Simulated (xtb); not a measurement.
# Run report: CH₅GeS, geometry relaxation (part 1 of 4)

- system: CH₅GeS, multiplicity 2
- method: GFN2-xTB (xtb 6.7.1 later snapshot)

The geometry comes from this level: PBE0-D4/def2-TZVP.

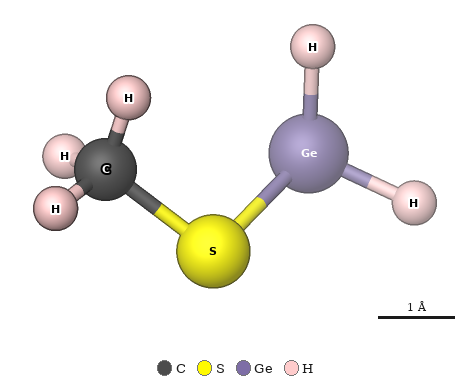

*The structure as given in the input (ball-and-stick view, seen at a tilt). Sticks mark near contacts.*

Bond lengths as drawn: C–H 1.09 Å, C–S 1.81 Å, Ge–H 1.55 Å and Ge–S 2.21 Å.

## Summary

```json
{"quantity": "outcome", "value": "converged"}
{"quantity": "electrons treated", "value": "19"}
{"quantity": "total energy", "value": "−9.841744 hartree"}
{"quantity": "dispersion energy", "value": "−0.004541 hartree"}
{"quantity": "basis functions", "value": "29"}
{"quantity": "dipole moment", "value": "2.20 D"}
{"quantity": "hardware", "value": "1 thread of Arm Neoverse V2, 24 GiB of memory available, shared host"}
{"quantity": "peak memory", "value": "0.073 GiB"}
```

## Notes

Further notes kept with the run: no spin polarisation: high-spin states lie too high.

## Input (geom.xyz)
```
8

C     -0.63880     1.11710    -0.40210
S     -0.85170    -0.16570     0.85960
Ge     0.63530    -1.64890     0.18170
H     -0.95380     0.75870    -1.38150
H      0.39560     1.45780    -0.44480
H     -1.27580     1.95220    -0.11110
H      1.96460    -0.90630    -0.12710
H      0.81670    -2.62200     1.36950
```

Launch command:
```bash
xtb geom.xyz --opt vtight --gfn 2 --uhf 1 > xtb.out 2> xtb.err
```

## Output
```
* xtb version 6.7.1
   ID    Z sym.   atoms
    1    6 C      1
    2   16 S      2
    3   32 Ge     3
    4    1 H      4-8

           -------------------------------------------------
          |                Calculation Setup                |
           -------------------------------------------------

          program call               : xtb geom.xyz --opt vtight --gfn 2 --uhf 1
          coordinate file            : geom.xyz
          omp threads                :                     1

           -------------------------------------------------
          |                 G F N 2 - x T B                 |
           -------------------------------------------------

      * Hamiltonian:
        H0-scaling (s, p, d)           1.850000    2.230000    2.230000
        zeta-weighting                 0.500000
      * Dispersion:
        s8                             2.700000
        a1                             0.520000
        a2                             5.000000
        s9                             5.000000
      * Repulsion:
        kExp                           1.500000    1.000000
        rExp                           1.000000
      * Coulomb:
        alpha                          2.000000
        third order                    shell-resolved
        anisotropic                    true
        a3                             3.000000
        a5                             4.000000
        cn-shift                       1.200000
        cn-exp                         4.000000
        max-rad                        5.000000

          ...................................................
          :                      SETUP                      :
          :.................................................:
          :  # basis functions                  29          :
          :  # atomic orbitals                  27          :
          :  # shells                           13          :
          :  # electrons                        19          :
          :  max. iterations                   250          :
          :  Hamiltonian                  GFN2-xTB          :
          :  restarted?                      false          :
          :  GBSA solvation                  false          :
          :  PC potential                    false          :
          :  electronic temp.          300.0000000     K    :
          :  accuracy                    1.0000000          :
          :  -> integral cutoff          0.2500000E+02      :
          :  -> integral neglect         0.1000000E-07      :
          :  -> SCF convergence          0.1000000E-05 Eh   :
          :  -> wf. convergence          0.1000000E-03 e    :
          :  Broyden damping             0.4000000          :
          :  net charge                          0          :
          :  unpaired electrons                  1          :
          ...................................................

 iter      E             dE          RMSdq      gap      omega  full diag
   1     -9.7245627 -0.972456E+01  0.434E+00    4.41       0.0  T
   2     -9.7198982  0.466453E-02  0.104E+01    2.20       1.0  T
   3     -9.8042394 -0.843412E-01  0.840E+00    2.69       1.0  T
   4     -9.8859391 -0.816998E-01  0.389E+00    3.40       1.0  T
   5     -9.9052203 -0.192812E-01  0.882E-01    3.82       1.0  T
   6     -9.9074369 -0.221662E-02  0.314E-01    3.68       1.0  T
   7     -9.9075448 -0.107896E-03  0.211E-01    3.69       1.0  T
   8     -9.9076402 -0.953781E-04  0.948E-02    3.70       1.0  T
   9     -9.9076529 -0.127225E-04  0.273E-02    3.71       1.3  T
  10     -9.9076532 -0.297729E-06  0.388E-03    3.71       9.1  T
  11     -9.9076532  0.114693E-07  0.251E-03    3.71      14.1  T
  12     -9.9076532 -0.132756E-07  0.383E-04    3.71      92.3  T
  13     -9.9076532 -0.958060E-10  0.634E-05    3.71     557.8  T

   *** convergence criteria satisfied after 13 iterations ***

         #    Occupation            Energy/Eh            Energy/eV
      -------------------------------------------------------------
         1        2.0000           -0.7117284             -19.3671
       ...           ...                  ...                  ...
         4        2.0000           -0.5085807             -13.8392
         5        2.0000           -0.5067933             -13.7905
         6        2.0000           -0.4820912             -13.1184
         7        2.0000           -0.4401782             -11.9779
         8        2.0000           -0.4219935             -11.4830
         9        2.0000           -0.3840040             -10.4493
        10        1.0000           -0.3329077              -9.0589 (HOMO)
        11                         -0.1965209              -5.3476 (LUMO)
        12                         -0.1522394              -4.1426
        13                         -0.1176047              -3.2002
        14                         -0.1118717              -3.0442
        15                         -0.0203161              -0.5528
       ...                                ...                  ...
        27                          1.0044176              27.3316
      -------------------------------------------------------------
                  HL-Gap            0.1363868 Eh            3.7113 eV
             Fermi-level           -0.3115851 Eh           -8.4787 eV

 SCC (total)                   0 d,  0 h,  0 min,  0.003 sec
 SCC setup                      ...        0 min,  0.000 sec (  1.581%)
 Dispersion                     ...        0 min,  0.000 sec (  0.690%)
 classical contributions        ...        0 min,  0.000 sec (  0.154%)
 integral evaluation            ...        0 min,  0.000 sec ( 13.636%)
 iterations                     ...        0 min,  0.002 sec ( 61.379%)
 molecular gradient             ...        0 min,  0.001 sec ( 20.631%)
 printout                       ...        0 min,  0.000 sec (  1.660%)

         :::::::::::::::::::::::::::::::::::::::::::::::::::::
         ::                     SUMMARY                     ::
         :::::::::::::::::::::::::::::::::::::::::::::::::::::
         :: total energy              -9.836175629536 Eh    ::
         :: gradient norm              0.030124981923 Eh/a0 ::
         :: HOMO-LUMO gap              3.711274712002 eV    ::
         ::.................................................::
         :: SCC energy                -9.907652449392 Eh    ::
         :: -> isotropic ES           -0.001402612895 Eh    ::
         :: -> anisotropic ES          0.000923504713 Eh    ::
         :: -> anisotropic XC          0.005642445346 Eh    ::
         :: -> dispersion             -0.004468960856 Eh    ::
         :: repulsion energy           0.071476819856 Eh    ::
         :: add. restraining           0.000000000000 Eh    ::
         :: total charge              -0.000000000000 e     ::
         :::::::::::::::::::::::::::::::::::::::::::::::::::::

      -----------------------------------------------------------
     |                   =====================                   |
     |                        A N C O P T                        |
     |                   =====================                   |
     |               Approximate Normal Coordinate               |
     |                Rational Function Optimizer                |
      -----------------------------------------------------------

          ...................................................
          :                      SETUP                      :
          :.................................................:
          :   optimization level         verytight          :
          :   max. optcycles                   200          :
          :   ANC micro-cycles                  20          :
          :   degrees of freedom                18          :
          :.................................................:
          :   RF solver                   davidson          :
          :   write xtbopt.log                true          :
          :   linear?                        false          :
          :   energy convergence         0.1000000E-06 Eh   :
          :   grad. convergence          0.2000000E-03 Eh/α :
          :   maximum RF displ.          1.0000000          :
          :   Hlow (freq-cutoff)         0.1000000E-01      :
          :   Hmax (freq-cutoff)         5.0000000          :
          :   S6 in model hess.         20.0000000          :
          ...................................................

generating ANC from exact Hessian ...
Using Lindh-Hessian (1995)
 Shifting diagonal of input Hessian by    9.6026538550446749E-003
 Lowest  eigenvalues of input Hessian
    0.000000    0.000000    0.000000    0.000000    0.000000    0.000000
    0.010000    0.010921    0.011511    0.012490    0.014054    0.019723
    0.060026    0.073903    0.126538    0.127574    0.131589    0.166484
 Highest eigenvalues
    0.308394    0.410199    0.417771    1.039106    1.096121    1.099478

........................................................................
.............................. CYCLE    1 ..............................
........................................................................

 iter      E             dE          RMSdq      gap      omega  full diag
   1     -9.9076532 -0.990765E+01  0.134E-05    3.71       0.0  T
   2     -9.9076532 -0.888178E-13  0.618E-06    3.71    5722.4  T
   3     -9.9076532 -0.124345E-13  0.249E-06    3.71   14184.8  T
     SCC iter.                  ...        0 min,  0.001 sec
     gradient                   ...        0 min,  0.001 sec
 * total energy  :    -9.8361756 Eh     change       -0.1227640E-10 Eh
   gradient norm :     0.0301250 Eh/α   predicted     0.0000000E+00 (-100.00%)
   displ. norm   :     0.6629319 α      lambda       -0.1581870E-01
   maximum displ.:     0.4468155 α      in ANC's #5, #6, #4, ...

........................................................................
.............................. CYCLE    2 ..............................
........................................................................

 iter      E             dE          RMSdq      gap      omega  full diag
   1     -9.8964339 -0.989643E+01  0.410E+00    4.39       0.0  T
   2     -9.8874418  0.899211E-02  0.291E+00    4.20       1.0  T
   3     -9.8877838 -0.341968E-03  0.223E+00    4.44       1.0  T
   4     -9.9024550 -0.146712E-01  0.105E+00    4.37       1.0  T
   5     -9.9054771 -0.302214E-02  0.276E-01    4.42       1.0  T
   6     -9.9056198 -0.142641E-03  0.448E-02    4.43       1.0  T
   7     -9.9056216 -0.184959E-05  0.258E-02    4.43       1.4  T
   8     -9.9056229 -0.130213E-05  0.575E-03    4.43       6.2  T
   9     -9.9056230 -0.528339E-07  0.264E-03    4.43      13.4  T
  10     -9.9056230 -0.846691E-08  0.127E-03    4.43      27.8  T
  11     -9.9056230 -0.277149E-08  0.694E-04    4.43      50.9  T
  12     -9.9056230 -0.347683E-09  0.652E-05    4.43     542.0  T
     SCC iter.                  ...        0 min,  0.001 sec
     gradient                   ...        0 min,  0.001 sec
 * total energy  :    -9.8395417 Eh     change       -0.3366049E-02 Eh
   gradient norm :     0.0214074 Eh/α   predicted    -0.1138536E-01 ( 238.24%)
   displ. norm   :     0.2243202 α      lambda       -0.3685806E-02
   maximum displ.:     0.1697502 α      in ANC's #6, #5, #4, ...

........................................................................
.............................. CYCLE    3 ..............................
........................................................................

 iter      E             dE          RMSdq      gap      omega  full diag
   1     -9.9096247 -0.990962E+01  0.139E+00    4.23       0.0  T
   2     -9.9090136  0.611050E-03  0.100E+00    4.31       1.0  T
   3     -9.9091241 -0.110519E-03  0.638E-01    4.20       1.0  T
   4     -9.9103698 -0.124568E-02  0.289E-01    4.27       1.0  T
   5     -9.9105703 -0.200493E-03  0.296E-02    4.26       1.2  T
   6     -9.9105712 -0.846043E-06  0.820E-03    4.26       4.3  T
   7     -9.9105713 -0.102433E-06  0.312E-03    4.26      11.3  T
   8     -9.9105713  0.510960E-08  0.230E-03    4.25      15.3  T
   9     -9.9105713 -0.951622E-08  0.878E-04    4.26      40.2  T
  10     -9.9105713 -0.952973E-09  0.322E-04    4.26     109.7  T
     SCC iter.                  ...        0 min,  0.001 sec
     gradient                   ...        0 min,  0.001 sec
 * total energy  :    -9.8414311 Eh     change       -0.1889399E-02 Eh
   gradient norm :     0.0040181 Eh/α   predicted    -0.1935637E-02 (   2.45%)
   displ. norm   :     0.0817619 α      lambda       -0.1330096E-03
   maximum displ.:     0.0513314 α      in ANC's #5, #1, #4, ...

........................................................................
.............................. CYCLE    4 ..............................
........................................................................

 iter      E             dE          RMSdq      gap      omega  full diag
   1     -9.9113569 -0.991136E+01  0.267E-01    4.21       0.0  T
   2     -9.9113595 -0.260274E-05  0.153E-01    4.21       1.0  T
   3     -9.9113433  0.162816E-04  0.724E-02    4.20       1.0  T
   4     -9.9113581 -0.148299E-04  0.316E-02    4.21       1.1  T
   5     -9.9113611 -0.297720E-05  0.526E-03    4.20       6.7  T
   6     -9.9113611 -0.526621E-07  0.260E-03    4.20      13.6  T
   7     -9.9113611 -0.899825E-08  0.119E-03    4.20      29.7  T
   8     -9.9113611 -0.103980E-08  0.508E-04    4.20      69.5  T
   9     -9.9113611 -0.494474E-09  0.114E-04    4.20     308.8  T
     SCC iter.                  ...        0 min,  0.001 sec
     gradient                   ...        0 min,  0.001 sec
 * total energy  :    -9.8414772 Eh     change       -0.4613739E-04 Eh
   gradient norm :     0.0029652 Eh/α   predicted    -0.6694837E-04 (  45.11%)
   displ. norm   :     0.0463214 α      lambda       -0.5568323E-04
   maximum displ.:     0.0357376 α      in ANC's #3, #4, #5, ...

........................................................................
.............................. CYCLE    5 ..............................
........................................................................

 iter      E             dE          RMSdq      gap      omega  full diag
   1     -9.9115114 -0.991151E+01  0.164E-01    4.21       0.0  T
   2     -9.9115117 -0.337760E-06  0.954E-02    4.21       1.0  T
   3     -9.9115063  0.547744E-05  0.384E-02    4.21       1.0  T
   4     -9.9115120 -0.575411E-05  0.603E-03    4.21       5.9  T
   5     -9.9115121 -0.551291E-07  0.117E-03    4.21      30.3  T
   6     -9.9115121 -0.112283E-08  0.560E-04    4.21      63.1  T
   7     -9.9115121 -0.221677E-09  0.362E-04    4.21      97.8  T
     SCC iter.                  ...        0 min,  0.001 sec
     gradient                   ...        0 min,  0.001 sec
 * total energy  :    -9.8415190 Eh     change       -0.4178521E-04 Eh
   gradient norm :     0.0015610 Eh/α   predicted    -0.2790024E-04 ( -33.23%)
   displ. norm   :     0.1319761 α      lambda       -0.5517580E-04
   maximum displ.:     0.1108963 α      in ANC's #3, #1, #2, ...

........................................................................
.............................. CYCLE    6 ..............................
........................................................................

 iter      E             dE          RMSdq      gap      omega  full diag
   1     -9.9114880 -0.991149E+01  0.399E-01    4.22       0.0  T
   2     -9.9114898 -0.181695E-05  0.237E-01    4.22       1.0  T
   3     -9.9114840  0.580005E-05  0.407E-02    4.23       1.0  T
   4     -9.9114883 -0.435611E-05  0.244E-02    4.22       1.4  T
   5     -9.9114903 -0.193640E-05  0.430E-03    4.22       8.2  T
   6     -9.9114903 -0.423175E-07  0.854E-04    4.22      41.4  T
   7     -9.9114903 -0.411541E-09  0.392E-04    4.22      90.1  T
     SCC iter.                  ...        0 min,  0.001 sec
     gradient                   ...        0 min,  0.001 sec
 * total energy  :    -9.8415549 Eh     change       -0.3586598E-04 Eh
   gradient norm :     0.0022024 Eh/α   predicted    -0.2780311E-04 ( -22.48%)
   displ. norm   :     0.0366390 α      lambda       -0.1899684E-04
   maximum displ.:     0.0296896 α      in ANC's #3, #1, #5, ...

........................................................................
.............................. CYCLE    7 ..............................
........................................................................
```

Timing: the xtb run behind this (8 atoms in its input) needed 0.07 s of wall time on one thread of Arm Neoverse V2. The machine was shared with other jobs.
